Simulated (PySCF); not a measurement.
# Spin–spin coupling calculation, with input and output: C₂H₁₁NOSi₂

C₂H₁₁NOSi₂, SMILES CCO[SiH2]N[SiH3], computed with WP04/cc-pVDZ indirect spin-spin coupling, non-relativistic, gas phase (PySCF 2.14.0).

Some settings of this run were made unusual or wrong on purpose. The geometry comes from this level: GFN2-xTB. Figures and captions count atoms from 1; the log counts them from 0 in places.

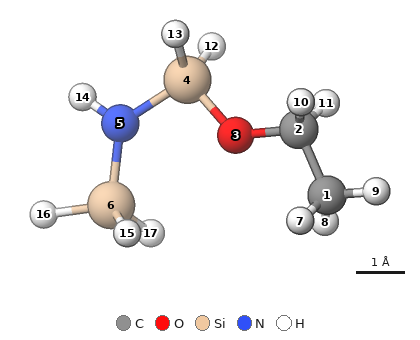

The structure as given in the input (ball-and-stick view, seen at a tilt; atoms are numbered from 1 in the order of the input). Bond lengths as drawn: C–C 1.52 Å, C–H 1.09 to 1.10 Å, C–O 1.40 Å, H–N 1.00 Å, H–Si 1.46 to 1.47 Å, N–Si 1.72 to 1.73 Å and O–Si 1.61 Å.

## Input
```
{"job": {"kind": "j", "xc": "WP04", "basis": "cc-pVDZ", "scf": {"aux": "cc-pvdz-ri", "max_cycle": 63}}, "charge": 0, "multiplicity": 1}
C     -2.326736     0.176786    -1.162370
C     -1.822896    -0.318499     0.185121
O     -0.443076    -0.123284     0.263749
Si     0.567235    -0.599348     1.429632
N      2.066155    -0.013217     0.822063
Si     2.409494     0.691354    -0.723749
H     -2.098846     1.233444    -1.274574
H     -1.833948    -0.369359    -1.962409
H     -3.401070     0.032478    -1.237191
H     -2.316865     0.227307     0.999363
H     -2.056128    -1.383765     0.309818
H      0.559323    -2.062527     1.569418
H      0.247485     0.021596     2.720941
H      2.844153    -0.155179     1.440808
H      1.597972     1.891863    -0.930273
H      3.834405     1.034185    -0.657200
H      2.166345    -0.271802    -1.803055
```

The first line tells a small driver script what to run in PySCF; the rest is the geometry in Å.

Launched with:
```bash
OMP_NUM_THREADS=1 python <driver script> task.json out
```

## Output
```
final grid: 127560 points
cycle   1  E = -803.0793417194  dE =  5.216e-01  |g| = 1.136e+00  |ddm| = 8.162e+00
cycle   2  E = -802.4528459757  dE =  6.265e-01  |g| = 2.037e+00  |ddm| = 4.356e+00
cycle   3  E = -803.3344928972  dE = -8.816e-01  |g| = 1.782e-01  |ddm| = 2.825e+00
cycle   4  E = -803.3390211805  dE = -4.528e-03  |g| = 1.118e-01  |ddm| = 4.106e-01
cycle   5  E = -803.3416250513  dE = -2.604e-03  |g| = 2.432e-02  |ddm| = 1.788e-01
cycle   6  E = -803.3417566591  dE = -1.316e-04  |g| = 7.468e-03  |ddm| = 4.660e-02
cycle   7  E = -803.3417701875  dE = -1.353e-05  |g| = 7.123e-04  |ddm| = 1.347e-02
cycle   8  E = -803.3417703139  dE = -1.265e-07  |g| = 1.892e-04  |ddm| = 1.895e-03
cycle   9  E = -803.3417703230  dE = -9.020e-09  |g| = 6.832e-05  |ddm| = 5.463e-04
cycle  10  E = -803.3417703241  dE = -1.185e-09  |g| = 1.339e-05  |ddm| = 1.410e-04
cycle  11  E = -803.3417703242  dE = -3.865e-11  |g| = 3.424e-06  |ddm| = 3.090e-05
converged SCF energy = -803.3417703242

Indirect spin-spin couplings (Hz)
  i      j    bonds     total        FC       PSO       DSO        SD
  0 C    1 C    1     52.957    53.372    -0.621     0.206         -
  0 C    2 O    2     -6.055    -6.159     0.126    -0.021         -
  0 C    3 Si   3     -4.455    -4.375    -0.083     0.057    -0.053
  0 C    6 H    1    140.636   139.223     0.737     0.677         -
  0 C    7 H    1    140.457   139.040     0.739     0.678         -
  0 C    8 H    1    136.958   135.457     0.866     0.634         -
  0 C    9 H    2     -1.161    -1.081     0.102    -0.181         -
  0 C   10 H    2     -1.263    -1.184     0.099    -0.178         -
  0 C   13 H    5     -0.159    -0.038     0.185    -0.306         -
  1 C    2 O    1      4.477     5.574    -0.930    -0.166         -
  1 C    3 Si   2     -0.980    -1.178     0.172     0.040    -0.013
  1 C    4 N    3     -1.097    -1.128     0.014     0.033    -0.016
  1 C    6 H    2     -4.399    -4.339     0.038    -0.099         -
  1 C    7 H    2     -4.420    -4.362     0.039    -0.097         -
  1 C    8 H    2      1.382     1.337     0.164    -0.118         -
  1 C    9 H    1    150.468   149.523    -0.070     1.015         -
  1 C   10 H    1    149.633   148.670    -0.058     1.021         -
  1 C   11 H    3      0.017     0.070     0.035    -0.089         -
  1 C   12 H    3     -0.047     0.014     0.043    -0.104         -
  1 C   13 H    4      0.655     0.877     0.230    -0.452         -
  1 C   15 H    5     -0.198    -0.021     0.113    -0.290         -
  2 O    3 Si   1     -4.202     0.540    -5.024     0.075     0.206
  2 O    4 N    2      5.227     5.362    -0.142     0.009    -0.001
  2 O    5 Si   3      1.116     1.004     0.055     0.023     0.033
  2 O    6 H    3     -1.048    -0.895    -0.063    -0.090         -
  2 O    7 H    3     -1.095    -0.944    -0.061    -0.089         -
  2 O    8 H    3     -9.249    -9.371    -0.091     0.213         -
  2 O    9 H    2     -2.664    -2.072    -0.619     0.028         -
  2 O   10 H    2     -2.152    -1.558    -0.627     0.032         -
  2 O   11 H    2     -3.418    -3.638     0.072     0.147         -
  2 O   12 H    2     -3.002    -3.208     0.049     0.157         -
  2 O   13 H    3     -6.134    -6.307    -0.144     0.317         -
  2 O   14 H    4     -0.566    -0.509     0.120    -0.177         -
  2 O   15 H    4     -0.194    -0.322    -0.034     0.162         -
  2 O   16 H    4     -0.333    -0.296     0.079    -0.117         -
  3 Si   4 N    1     26.474    28.172    -2.050     0.056     0.296
  3 Si   5 Si   2     -1.241    -1.144     0.015    -0.020    -0.092
  3 Si   6 H    4      0.404     0.446    -0.175     0.183    -0.051
  3 Si   7 H    4      0.391     0.418    -0.153     0.164    -0.037
  3 Si   8 H    4     -1.344    -1.343    -0.210     0.237    -0.029
  3 Si   9 H    3     -0.173    -0.226    -0.000     0.065    -0.011
  3 Si  10 H    3     -0.777    -0.821     0.028     0.022    -0.006
  3 Si  11 H    1   -216.326  -216.675     1.120    -0.402    -0.368
  3 Si  12 H    1   -215.901  -216.247     1.121    -0.400    -0.375
  3 Si  13 H    2     -1.537    -2.195     0.521     0.210    -0.072
  3 Si  14 H    3      0.548     0.407     0.041     0.080     0.020
  3 Si  15 H    3     -5.961    -6.061    -0.129     0.277    -0.047
  3 Si  16 H    3      0.592     0.456     0.041     0.076     0.020
  4 N    5 Si   1     19.814    21.157    -1.703     0.045     0.315
  4 N   11 H    2     -3.916    -4.045     0.032     0.089     0.008
  4 N   12 H    2     -4.505    -4.638     0.040     0.081     0.012
  4 N   13 H    1    -73.626   -69.447    -3.315    -0.496    -0.368
  4 N   14 H    2     -2.924    -2.988    -0.019     0.073     0.010
  4 N   15 H    2     -1.872    -1.953     0.004     0.047     0.030
  4 N   16 H    2     -2.756    -2.820    -0.024     0.079     0.009
  5 Si  11 H    3     -0.204    -0.329    -0.080     0.214    -0.009
  5 Si  12 H    3     -1.524    -1.653    -0.098     0.250    -0.023
  5 Si  13 H    2      1.337     0.543     0.524     0.312    -0.042
  5 Si  14 H    1   -218.091  -218.403     0.939    -0.249    -0.377
  5 Si  15 H    1   -193.459  -193.808     0.901    -0.224    -0.329
  5 Si  16 H    1   -211.880  -212.212     0.931    -0.243    -0.356
  6 H    7 H    2    -12.693   -12.256     2.110    -2.547         -
  6 H    8 H    2    -12.904   -12.365     2.227    -2.766         -
  6 H    9 H    3      3.035     2.993     0.427    -0.385         -
  6 H   10 H    3      9.153    10.031     1.949    -2.828         -
  6 H   11 H    5     -0.408     0.099     0.654    -1.161         -
  6 H   12 H    5     -0.261     0.006     0.345    -0.612         -
  6 H   13 H    6     -0.425     0.011     0.608    -1.043         -
  6 H   14 H    7      0.616     0.075    -0.594     1.134         -
  6 H   15 H    7     -0.434     0.017     0.138    -0.590         -
  7 H    8 H    2    -12.839   -12.297     2.229    -2.770         -
  7 H    9 H    3      9.142    10.021     1.954    -2.834         -
  7 H   10 H    3      3.001     2.956     0.428    -0.382         -
  7 H   11 H    5     -0.166     0.000     0.232    -0.399         -
  7 H   12 H    5     -0.453     0.093     0.645    -1.192         -
  7 H   13 H    6     -0.429     0.014     0.608    -1.051         -
  7 H   14 H    7      0.276     0.029    -0.174     0.421         -
  7 H   15 H    7     -0.460     0.018     0.149    -0.627         -
  7 H   16 H    7      0.491     0.055    -0.500     0.936         -
  8 H    9 H    3      0.953     0.924     0.456    -0.427         -
  8 H   10 H    3      1.013     0.977     0.446    -0.410         -
  8 H   11 H    5     -0.220     0.061     0.546    -0.827         -
  8 H   12 H    5     -0.226     0.087     0.561    -0.874         -
  8 H   13 H    6     -0.341     0.108     0.722    -1.172         -
  8 H   15 H    7     -0.440     0.001     0.424    -0.865         -
  9 H   10 H    2     -9.404    -9.133     1.629    -1.899         -
  9 H   11 H    4     -0.290     0.158     0.426    -0.873         -
  9 H   12 H    4      0.534     0.172    -0.434     0.796         -
  9 H   13 H    5     -0.731    -0.078     0.741    -1.395         -
  9 H   15 H    6     -0.543     0.031     0.442    -1.015         -
  9 H   16 H    6     -0.313     0.002     0.573    -0.889         -
 10 H   11 H    4      0.627     0.163    -0.549     1.013         -
 10 H   12 H    4     -0.213     0.162     0.292    -0.667         -
 10 H   13 H    5     -0.791    -0.105     0.748    -1.434         -
 10 H   14 H    6     -0.248     0.010     0.586    -0.843         -
 10 H   15 H    6     -0.570     0.032     0.458    -1.059         -
 11 H   12 H    2     25.107    26.568     0.367    -1.827         -
 11 H   13 H    3     -0.967    -0.599     0.385    -0.753         -
 11 H   14 H    4     -0.450     0.501     0.504    -1.456         -
 11 H   15 H    4     -0.643     0.063     0.437    -1.142         -
 12 H   13 H    3     -0.557    -0.345     0.269    -0.481         -
 12 H   14 H    4     -0.428    -0.087     0.210    -0.551         -
 12 H   15 H    4     -0.610     0.044     0.431    -1.086         -
 12 H   16 H    4     -0.463     0.545     0.524    -1.532         -
 13 H   14 H    3      1.062     2.309     1.128    -2.375         -
 13 H   15 H    3      3.684     3.293    -0.118     0.509         -
 13 H   16 H    3     -0.095     1.006     1.023    -2.125         -
 14 H   15 H    2      3.730     5.355     0.486    -2.112         -
 14 H   16 H    2     10.828    12.358     0.437    -1.968         -
 15 H   16 H    2      4.440     6.043     0.494    -2.096         -
```

## Outcome

```json
{"quantity": "outcome", "value": "converged"}
{"quantity": "total energy", "value": "−803.341770 hartree"}
{"quantity": "HOMO", "value": "−8.04 eV"}
{"quantity": "LUMO", "value": "−0.70 eV"}
{"quantity": "dipole moment", "value": "1.12 D"}
{"quantity": "hardware", "value": "1 CPU thread, shared host"}
{"quantity": "wall time", "value": "30 s"}
{"quantity": "peak memory", "value": "0.69 GiB"}
```

Some settings of this run were drawn to be unusual or wrong. It converged; results that depend on the unusual settings are not reference values.

Hardware: one thread of Arm Neoverse V2. The machine was shared with other jobs.
